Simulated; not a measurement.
# The atoms of 89SiO₂–11BaO (mol %) glass

An 89SiO₂–11BaO (mol %) glass at 2.66 g/cm³. 165 atoms were held at 4000 K as a melt, then quenched to 300 K at 25 K/ps, with the pair potential of Pedone and co-workers (2006). After that the atoms were relaxed with RPBE in the fixed cell. At this density RPBE finds a pressure of 1.8 GPa: the cell would rather grow. The frame is the periodic cell; solids at its faces reach over the edge.

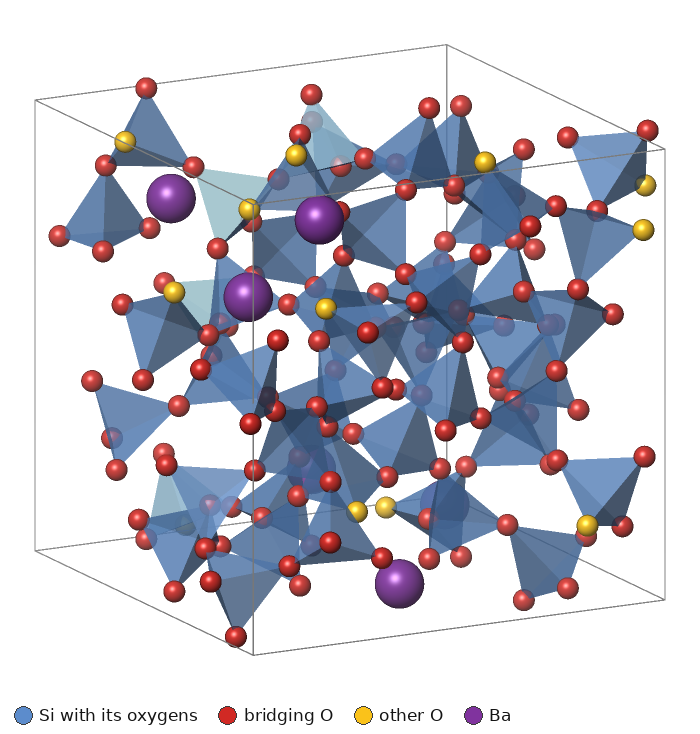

Each solid has a Si atom inside and that atom's oxygens at its corners. 96 of the 108 oxygens (red) bridge: they belong to two or more such atoms. The other 12 (yellow) don't. Neighbouring polyhedra share one corner each, never an edge. From a yellow oxygen the nearest Ba is 2.6 Å away on average, from a red one 4.5 Å: Ba sits where the network is cut.

Values given without a source come from calculations.

Run time: 12 min on 4 threads of Arm Neoverse V1, shared host (relaxation of atoms, RPBE, Ba2Si17O36, 165 atoms, k-mesh 1×1×1, cutoff 420 eV).
